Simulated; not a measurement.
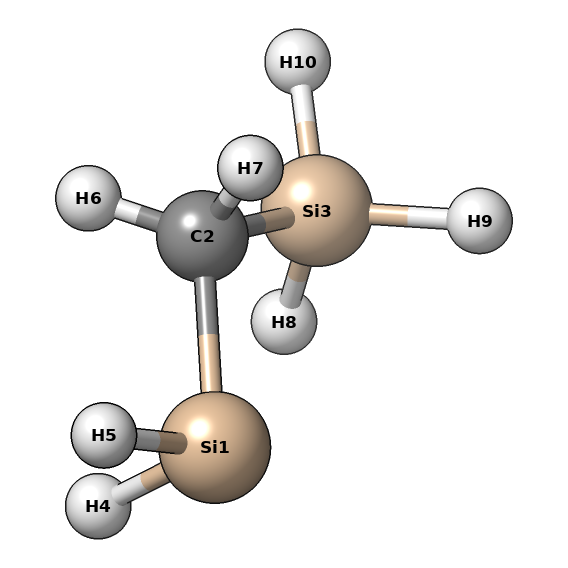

Atoms carry their numbers in the input. Charge −1, singlet. Computed geometry: PBE0-D4/def2-TZVPD optimisation. No frequency run is at hand to confirm it as a minimum.

> Describe the coordination of atom 3.

Si3 has 4 neighbours (C2 at 1.84, H8 at 1.50, H9 at 1.50, H10 at 1.51 Å); the arrangement is tetrahedral.

> What is the geometry at Si1?

Si1 has 3 neighbours (C2 at 1.98, H4 at 1.54, H5 at 1.54 Å); the arrangement is trigonal pyramidal.

> How are the neighbours of atom 2 arranged?

C2 has 4 neighbours (Si1 at 1.98, Si3 at 1.84, H6 at 1.10, H7 at 1.10 Å); the arrangement is tetrahedral.

Timing: a run of the PBE0-D4/def2-TZVPD calculation behind this (10 atoms in its input) took 33 s on 2 threads of Arm Neoverse V2. The host was shared with other jobs. The program was a development build.
